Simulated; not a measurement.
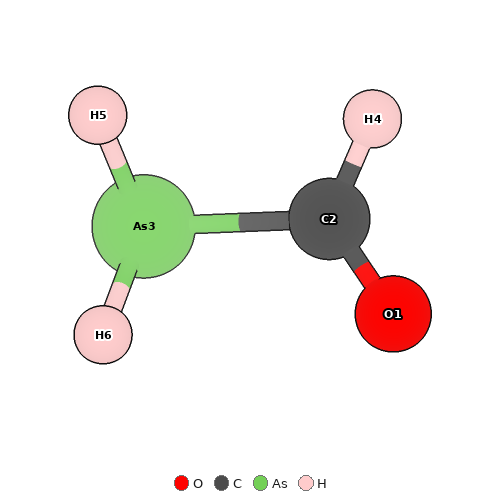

The system is CH3AsO, SMILES O=C[AsH2]; the picture shows the reference structure. First axis: bond length O1–C2. Second axis: angle O1–C2–H4. Nothing is relaxed (all other coordinates rigid). The grid has 15 × 15 points. Energies are in kJ/mol, from the relaxed molecule at the same level. The reference is spin-restricted, which grows unreliable where a bond is stretched far. The calculation used an electronic-structure code, RKS BHLYP-D4/def2-TZVP.

Its coordinates:

```xyz
6

O    -0.3940   -1.4926    0.9709
C    -0.3472   -0.8347   -0.0131
As   -0.2990    1.1524   -0.0112
H    -0.3967   -1.2979   -1.0120
H     0.7706    1.2280   -1.0761
H     0.6663    1.2447    1.1415
```

Range: bond length O1–C2 from 0.971 to 1.777 Å; angle O1–C2–H4 from 76.2 to 166.2°.

Q: What will the energy surface look like?

A: The lowest grid point is at bond length O1–C2 = 1.202 Å, angle O1–C2–H4 = 121.2°, 1.3 kJ/mol from the relaxed molecule at the same level. No other kind of well shows on this grid. The highest grid point, bond length O1–C2 = 0.971 Å, angle O1–C2–H4 = 76.2°, lies 795 kJ/mol above the lowest. Round the minimum the two coordinates are nearly uncoupled.

```tsv
angle O1–C2–H4 ↓, bond length O1–C2 →	0.971	1.029	1.086	1.144	1.202	1.259	1.317	1.374	1.432	1.489	1.547	1.604	1.662	1.719	1.777
166.2	746	551	434	370	343	343	361	390	428	469	513	556	598	637	674
159.8	628	438	326	267	246	251	274	308	351	397	445	493	540	584	626
153.3	531	343	236	181	165	175	203	242	289	339	392	444	495	544	590
146.9	456	271	167	116	104	117	149	192	243	297	353	408	463	514	564
140.5	400	217	115	67	58	75	109	155	209	265	324	382	439	493	545
134.0	362	180	80	33	26	45	81	129	185	243	304	363	422	478	532
127.6	341	160	60	14	7	27	65	114	170	229	291	352	412	469	523
121.2	337	154	54	8	1	21	59	108	164	224	286	347	407	465	520
114.8	348	164	62	15	7	26	63	111	167	226	288	348	409	466	521
108.3	376	189	85	35	25	42	77	124	178	236	297	356	416	472	526
101.9	420	230	122	69	56	69	102	146	198	254	312	370	428	483	536
95.5	483	288	175	117	99	109	137	177	226	279	335	391	446	499	551
89.0	566	365	247	182	158	162	185	220	265	314	366	418	471	521	570
82.6	670	462	335	263	231	228	244	274	313	357	404	453	501	548	594
76.2	796	579	442	360	319	307	316	338	370	408	450	493	538	580	622
```

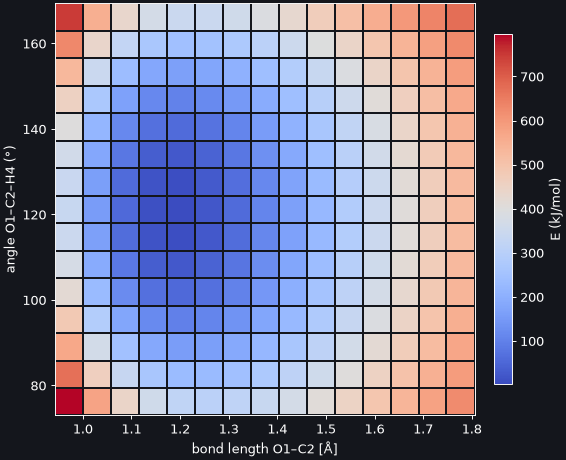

In the figure: one coloured cell a grid point.

The whole map (225 points run) took 9.5 min on 1 thread of Intel(R) Xeon(R) 6975P-C (Granite Rapids), on a shared host.
